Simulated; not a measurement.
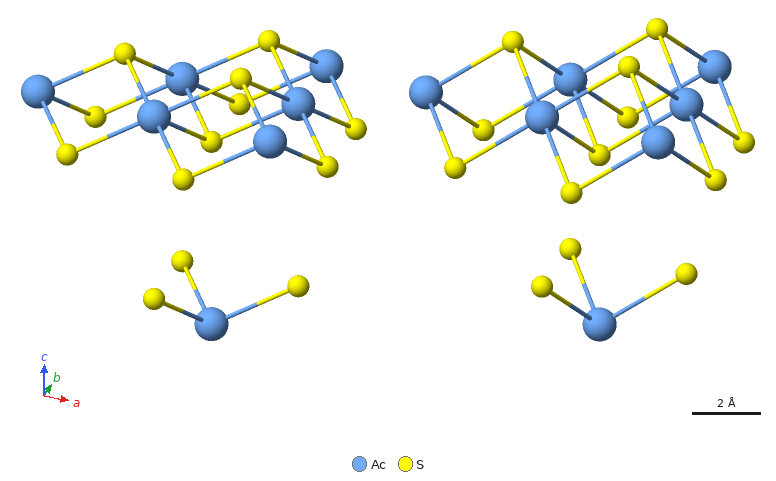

Two geometries of crystalline AcS$_{2}$ (built on the CdCl2 type) (coarse preliminary run), drawn at one scale. One is the start of a relaxation, the other its converged end. The picture is a ball-and-stick view of the atoms within 5.8 Å of the atom that moves most (axes of the conventional cell (3 times the calculation's cell)), seen slightly off an axis. Lengths and directions refer to the drawn axes.

These are results of an electronic-structure code, DFT LDA, scalar-relativistic, plane waves, PAW, not measurements. Settings: plane-wave cutoff 600 eV; k-point mesh 6 × 6 × 6; occupations gaussian; smearing width 0.05 eV; no spin polarisation; cell relaxed at fixed volume; force threshold 0.04 eV/Å; at most 40 steps.

Q: Which of the two is the end point?

A: The left one is the relaxed one. The largest moves relative to the cell, 0.39 Å, are those of S atoms. Ac stays in place. The drawn cell changes at constant volume: a = b 4.542 → 4.538 Å (−0.1 %), c 20.597 → 20.630 Å (+0.2 %). Near-neighbour distances that change, for instance: Ac–S 3.112 → 2.919 Å. Bond angles that change, for instance: S–Ac–S 93.7° → 102.0°, S–Ac–S 86.3° → 78.0°, Ac–S–Ac 93.7° → 102.0°. The space group stays R-3m (No. 166). After 2 accepted moves (3 points after the start) the energy has fallen by 173 meV per atom. The largest force component goes from 1.3 to 0.02 eV/Å. The pressure goes from −6.18 to −0.48 GPa. The SCF was repeated once at an unchanged geometry on a basis and grid sized afresh for the cell, which shifted the energy by less than 0.05 meV per atom at most. The run took of the order of 70 core-seconds on a shared host.
